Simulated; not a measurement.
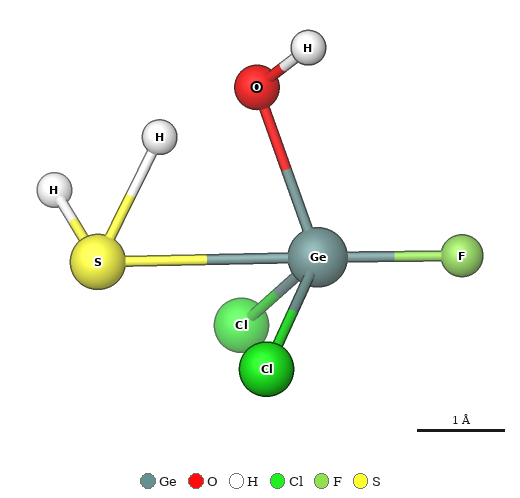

**Figure 1.** The input geometry (ball-and-stick view, seen at a tilt). Sticks mark near contacts.

**Run report: GeH3SCl2OF, geometry relaxation (part 1 of 2)**

- system: GeH3SCl2OF
- method: RKS PBE0-D4/def2-SVP

The input holds or restrains some coordinates. It belongs to a series of runs on one base structure; here: pulled along the bonds that form and break, towards end B.

## The program's output
```
The last accepted step is kept in [file] (removed where the run ends without a failure and the disk answers)
Engine: dft, aarch64-unknown-linux-gnu
Functional definition: PBE0
  parameter a = 0.25
  parameter kappa = 0.804
  parameter beta = 0.06672455060314922
  exchange = (1 - a)*pbe_x(kappa = kappa, mu = beta*pi^2/3) + a*exact_x
  correlation = pbe_c(beta = beta)
1293 factors; integrals over basis functions are off by at most 5.3e-4 eV
mean field evaluation 1: about -97160.8658 eV, gradient 5.4e1 eV
mean field evaluation 2: about -97148.3902 eV, gradient 9.9e1 eV
mean field evaluation 4: about -97166.2184 eV, gradient 5.3e0 eV
mean field evaluation 8: about -97166.3048 eV, gradient 1.2e-1 eV
mean field evaluation 16: about -97166.3048 eV, gradient 4.3e-5 eV
mean field -97166.30482286 eV, -3570.7958405532 hartree, gradient 4.3e-5 eV, S^2 0.000000; 0 other end points of the search recorded, 0 dependent functions left out
the calculation of the forces begins
reference -97166.30484675 eV, -3570.7958414310 hartree; 51, 51 occupied and 78, 78 virtual orbitals, 1293 factors
relax step   1: F+E_penalty+E_count = -97166.58866240 eV  Δ(F+E_penalty+E_count) = +0.000e0 eV  max|allowed force component| = 4.153e0 eV/Å  E_restraint = 27.34562867 eV  max|allowed force component, restraints' pulls added| = 2.252e1 eV/Å  Δτ_max = 0.0000 Å  (29 SCF iters, accepted)
  distance Ge 0 - S 6 = 2.5500 Å
  distance H 8 - O 1 = 1.2704 Å
  distance Ge 0 - O 1 = 2.1200 Å
  distance H 8 - S 6 = 1.6290 Å
these checks for a lower state are left out or cut short: starts, cluster_reference, orbital_swaps, neighbouring_geometries, increment
1293 factors; integrals over basis functions are off by at most 2.7e-4 eV
mean field -97166.08399144 eV, -3570.7877251483 hartree, gradient 2.5e-5 eV, S^2 0.000000; 0 other end points of the search recorded, 0 dependent functions left out
[... from here on the field's lines of each further geometry are left out, up to the last ...]
relax step   2: F+E_penalty+E_count = -97166.36492575 eV  Δ(F+E_penalty+E_count) = +2.237e-1 eV  max|allowed force component| = 3.929e0 eV/Å  E_restraint = 13.07844049 eV  max|allowed force component, restraints' pulls added| = 1.542e1 eV/Å  Δτ_max = 0.1909 Å  (39 SCF iters, accepted)
relax step   3: F+E_penalty+E_count = -97166.61108431 eV  Δ(F+E_penalty+E_count) = -2.462e-1 eV  max|allowed force component| = 3.678e0 eV/Å  E_restraint = 4.59336469 eV  max|allowed force component, restraints' pulls added| = 9.388e0 eV/Å  Δτ_max = 0.1948 Å  (39 SCF iters, accepted)
relax step   4: F+E_penalty+E_count = -97167.68507596 eV  Δ(F+E_penalty+E_count) = -1.074e0 eV  max|allowed force component| = 2.598e0 eV/Å  E_restraint = 0.62171704 eV  max|allowed force component, restraints' pulls added| = 4.708e0 eV/Å  Δτ_max = 0.1946 Å  (34 SCF iters, accepted)
relax step   5: F+E_penalty+E_count = -97168.77852621 eV  Δ(F+E_penalty+E_count) = -1.093e0 eV  max|allowed force component| = 1.352e0 eV/Å  E_restraint = 0.05220754 eV  max|allowed force component, restraints' pulls added| = 1.352e0 eV/Å  Δτ_max = 0.1948 Å  (30 SCF iters, accepted)
relax step   6: F+E_penalty+E_count = -97169.30214218 eV  Δ(F+E_penalty+E_count) = -5.236e-1 eV  max|allowed force component| = 1.982e0 eV/Å  E_restraint = 0.00315816 eV  max|allowed force component, restraints' pulls added| = 1.978e0 eV/Å  Δτ_max = 0.1953 Å  (29 SCF iters, accepted)
relax step   7: F+E_penalty+E_count = -97169.60475946 eV  Δ(F+E_penalty+E_count) = -3.026e-1 eV  max|allowed force component| = 1.824e0 eV/Å  E_restraint = 0.00311671 eV  max|allowed force component, restraints' pulls added| = 1.574e0 eV/Å  Δτ_max = 0.1948 Å  (29 SCF iters, accepted)
relax step   8: F+E_penalty+E_count = -97169.81900333 eV  Δ(F+E_penalty+E_count) = -2.142e-1 eV  max|allowed force component| = 1.021e0 eV/Å  E_restraint = 0.00939224 eV  max|allowed force component, restraints' pulls added| = 5.945e-1 eV/Å  Δτ_max = 0.1919 Å  (29 SCF iters, accepted)
relax step   9: F+E_penalty+E_count = -97169.90169163 eV  Δ(F+E_penalty+E_count) = -8.269e-2 eV  max|allowed force component| = 1.233e0 eV/Å  E_restraint = 0.00849061 eV  max|allowed force component, restraints' pulls added| = 1.095e0 eV/Å  Δτ_max = 0.1913 Å  (29 SCF iters, accepted)
relax step  10: F+E_penalty+E_count = -97169.99136111 eV  Δ(F+E_penalty+E_count) = -8.967e-2 eV  max|allowed force component| = 9.702e-1 eV/Å  E_restraint = 0.01388144 eV  max|allowed force component, restraints' pulls added| = 2.865e-1 eV/Å  Δτ_max = 0.2000 Å  (29 SCF iters, accepted)
relax step  11: F+E_penalty+E_count = -97170.05544576 eV  Δ(F+E_penalty+E_count) = -6.408e-2 eV  max|allowed force component| = 9.911e-1 eV/Å  E_restraint = 0.01459789 eV  max|allowed force component, restraints' pulls added| = 2.956e-1 eV/Å  Δτ_max = 0.1572 Å  (28 SCF iters, accepted)
relax step  12: F+E_penalty+E_count = -97170.13767063 eV  Δ(F+E_penalty+E_count) = -8.222e-2 eV  max|allowed force component| = 1.034e0 eV/Å  E_restraint = 0.01761315 eV  max|allowed force component, restraints' pulls added| = 2.978e-1 eV/Å  Δτ_max = 0.1947 Å  (30 SCF iters, accepted)
relax step  13: F+E_penalty+E_count = -97170.19702694 eV  Δ(F+E_penalty+E_count) = -5.936e-2 eV  max|allowed force component| = 9.924e-1 eV/Å  E_restraint = 0.01730081 eV  max|allowed force component, restraints' pulls added| = 2.750e-1 eV/Å  Δτ_max = 0.1941 Å  (29 SCF iters, accepted)
relax step  14: F+E_penalty+E_count = -97170.21906582 eV  Δ(F+E_penalty+E_count) = -2.204e-2 eV  max|allowed force component| = 1.056e0 eV/Å  E_restraint = 0.01458336 eV  max|allowed force component, restraints' pulls added| = 3.030e-1 eV/Å  Δτ_max = 0.1994 Å  (29 SCF iters, accepted)
relax step  15: F+E_penalty+E_count = -97170.21384638 eV  Δ(F+E_penalty+E_count) = +5.219e-3 eV  max|allowed force component| = 1.291e0 eV/Å  E_restraint = 0.00910039 eV  max|allowed force component, restraints' pulls added| = 9.049e-1 eV/Å  Δτ_max = 0.1316 Å  (28 SCF iters, accepted)
relax step  16: F+E_penalty+E_count = -97170.24260990 eV  Δ(F+E_penalty+E_count) = -2.876e-2 eV  max|allowed force component| = 8.550e-1 eV/Å  E_restraint = 0.01867934 eV  max|allowed force component, restraints' pulls added| = 4.049e-1 eV/Å  Δτ_max = 0.0816 Å  (29 SCF iters, accepted)
the calculation of the forces begins
reference -97169.97191228 eV, -3570.9306036036 hartree; 51, 51 occupied and 78, 78 virtual orbitals, 1294 factors
relax step  17: F+E_penalty+E_count = -97170.24336539 eV  Δ(F+E_penalty+E_count) = -7.555e-4 eV  max|allowed force component| = 7.549e-1 eV/Å  E_restraint = 0.01682654 eV  max|allowed force component, restraints' pulls added| = 6.654e-2 eV/Å  Δτ_max = 0.0563 Å  (29 SCF iters, accepted)
```

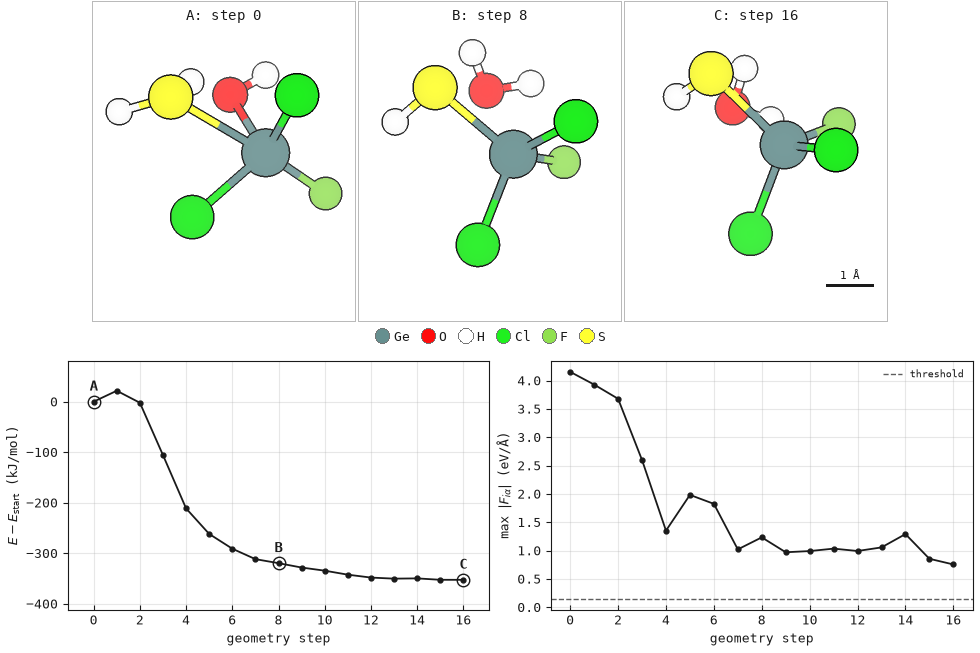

**Figure 2.** Frames of the restrained relaxation (ball-and-stick view, seen at a tilt) above the curves, on which the letters mark them (the first geometry is step 0 here and step 1 in the log).

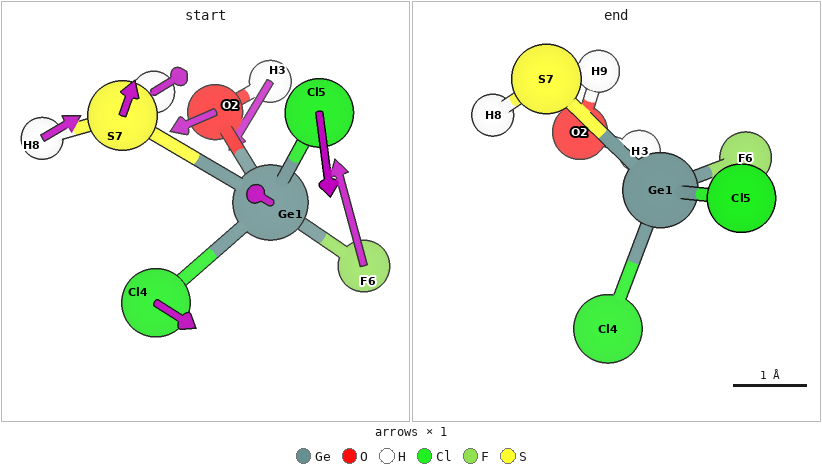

**Figure 3.** Before (left) and after (right) the restrained relaxation, at one scale (ball-and-stick view, seen at a tilt). The pink arrows give the displacements, at true length. F6 moves most after the best rigid fit: 1.57 Å. Largest moves by element: F 1.57 Å, Cl 1.47 Å, H 1.16 Å, Ge 0.83 Å, O 0.78 Å, S 0.56 Å. Among the contacts that change: S7–H9 1.629 → 2.606 Å, Ge1–O2 2.120 → 2.969 Å, Ge1–S7 2.550 → 2.231 Å, O2–H9 1.270 → 0.983 Å. New bonds form: O2–H9 (1.27 → 0.98 Å). Bonds break: Ge1–O2 (2.12 → 2.97 Å). Among the angles that change: F6–Ge1–S7 176.5° → 113.4°, Cl4–Ge1–S7 67.1° → 114.7°, Cl5–Ge1–S7 72.9° → 107.1°. After 16 geometry steps the energy has fallen by 352.6 kJ/mol. The largest force component goes from 4.2 to 0.75 eV/Å. (Atoms are counted from 1 in the order of the input.)

```
  distance Ge 0 - S 6 = 2.2312 Å
  distance H 8 - O 1 = 0.9831 Å
  distance Ge 0 - O 1 = 2.9694 Å
  distance H 8 - S 6 = 2.6065 Å
1294 factors; integrals over basis functions are off by at most 3.5e-4 eV
mean field -97169.97188868 eV, -3570.9306027365 hartree, gradient 1.7e-5 eV, S^2 0.000000; 1 other end points of the search recorded, 0 dependent functions left out
the calculation of the forces begins
reference -97169.97191228 eV, -3570.9306036036 hartree; 51, 51 occupied and 78, 78 virtual orbitals, 1294 factors
Total energy: -97170.24338899 eV, -3570.9405801887 hartree
Atom 0 at     0.221586     0.735527    -0.333922 Å, force     0.184981     0.409835     0.362823 eV/Å
Atom 1 at     0.672747    -0.259681     2.427110 Å, force    -0.520780     0.656641     0.094175 eV/Å
Atom 2 at     0.006276    -0.943822     2.287127 Å, force     0.047713    -0.040658    -0.017455 eV/Å
Atom 3 at     1.642853    -0.747877    -0.869946 Å, force    -0.000440    -0.014526    -0.008173 eV/Å
Atom 4 at    -0.598961     1.628995    -2.086147 Å, force     0.009601     0.000692    -0.004464 eV/Å
Atom 5 at    -1.135294    -0.078985     0.381202 Å, force     0.029874     0.025522    -0.011346 eV/Å
Atom 6 at     1.030376     2.388643     0.927540 Å, force    -0.162826    -0.271021    -0.440008 eV/Å
Atom 7 at     1.830864     1.535398     1.606979 Å, force     0.008571    -0.011540    -0.020499 eV/Å
Atom 8 at     0.123653     0.548502     2.535457 Å, force     0.403305    -0.754945     0.044947 eV/Å
Dipole moment:     0.006831     0.033447     0.280379 e Å
```

## Trajectory as extended XYZ (Å, eV, eV/Å), 17 frames, from step=1 to step=17
```
9
Properties=species:S:1:pos:R:3:forces:R:3 step=1 energy=-97166.58866
Ge    0.0000    0.0000    0.0000    2.8243   3.6120   1.6765
O     0.0000    0.0000    2.1200   -1.8778  -1.9143  -2.2618
H    -0.9095   -0.2814    2.4571    1.6100   0.8286  -0.1160
Cl    2.0935    0.0000   -0.7393   -0.2751  -3.1929  -1.8091
Cl   -1.0456    1.8115   -0.7393   -0.6811  -1.3680  -0.1408
F    -0.7913   -1.3709   -0.5594   -0.6914  -1.0017   0.0210
S     1.3373    2.0168    0.8041    0.2204   1.5274   4.1533
H     2.4142    1.5819    1.5858   -0.3201   0.2754  -1.0358
H     0.6955    1.0488    1.9464   -0.8092   1.2335  -0.4873
9
Properties=species:S:1:pos:R:3:forces:R:3 step=2 energy=-97166.36493
Ge    0.0608    0.0797   -0.1215    2.0212   2.1768   1.6476
O     0.0050   -0.0080    2.2575    1.0623  -0.4079  -2.5112
H    -0.9137   -0.2787    2.4663    0.5517   1.2558   0.3941
Cl    2.1047   -0.0367   -0.7681    0.5063  -3.2179  -2.1467
Cl   -1.0590    1.8072   -0.7477   -1.2180  -0.6939  -0.7197
F    -0.7851   -1.3579   -0.5512    0.0369   0.2438   0.4231
S     1.3731    2.0684    0.6966    0.1191   0.9639   3.9286
H     2.4027    1.5894    1.5659   -0.8048   0.3714  -1.2835
H     0.6055    0.9433    2.0775   -2.2747  -0.6918   0.2676
9
Properties=species:S:1:pos:R:3:forces:R:3 step=3 energy=-97166.61108
Ge    0.1262    0.1669   -0.2280    0.9292   0.6139   1.6217
O     0.0247   -0.0209    2.3784    0.9150  -1.6829  -1.2889
H    -0.9135   -0.2598    2.4754    0.4257   1.4926   0.1772
Cl    2.1206   -0.0790   -0.7999    1.3284  -3.2526  -2.3956
Cl   -1.0810    1.8053   -0.7633   -1.7034  -0.0642  -1.1575
F    -0.7732   -1.3356   -0.5396    0.7748   1.4640   0.6123
S     1.3958    2.1003    0.6002    0.2975   0.7551   3.6782
H     2.3866    1.5953    1.5461   -1.1883   0.5039  -1.5727
H     0.5079    0.8342    2.2061   -1.7788   0.1702   0.3254
9
Properties=species:S:1:pos:R:3:forces:R:3 step=4 energy=-97167.68508
Ge    0.2228    0.2888   -0.3008    0.3091  -0.3629   1.1030
O     0.0291   -0.0923    2.5231    0.3089  -2.5172  -0.4184
H    -0.9240   -0.2387    2.4852    0.1855   1.0785   0.0274
Cl    2.1779   -0.2051   -0.8966    0.7348  -2.1505  -1.6204
Cl   -1.1531    1.8081   -0.8203   -1.1866  -0.1191  -0.9683
F    -0.7245   -1.2477   -0.5105    1.1491   2.0076   0.6256
S     1.4070    2.1282    0.5494   -0.0006   0.2703   2.5976
H     2.3423    1.6116    1.4877   -0.8115   0.2501  -1.2427
H     0.4168    0.7540    2.3582   -0.6888   1.5432  -0.1037
9
Properties=species:S:1:pos:R:3:forces:R:3 step=5 energy=-97168.77853
Ge    0.3168    0.3839   -0.3127    0.1036  -0.4087   0.3569
O     0.0230   -0.1710    2.5643    0.8133  -0.1606  -0.6994
H    -0.9363   -0.2336    2.5048    0.0195   0.5938   0.0544
Cl    2.2041   -0.3554   -1.0177   -0.1468  -0.7026  -0.6647
Cl   -1.2185    1.7746   -0.8998   -0.2552  -0.2877  -0.5648
F    -0.6492   -1.1150   -0.4505    0.8552   1.3516   0.6053
S     1.3843    2.1747    0.6020   -0.4357   0.0000   1.1501
H     2.3181    1.6049    1.4175   -0.0403  -0.1268  -0.4386
H     0.3518    0.7436    2.4675   -0.9136  -0.2590   0.2008
```

Run time: the PBE0-D4/def2-SVP relaxation behind this (9 atoms in its input) needed 51 s of wall time on 4 threads of Arm Neoverse V1, with a peak memory of 0.37 GiB. Launch command: `dft run input.yaml --threads 4 --pin off --max-ram 5120MiB --backend cpu --events-out ev --progress --plain --runs-dir out`. The host was shared with other jobs. The program was a development build.
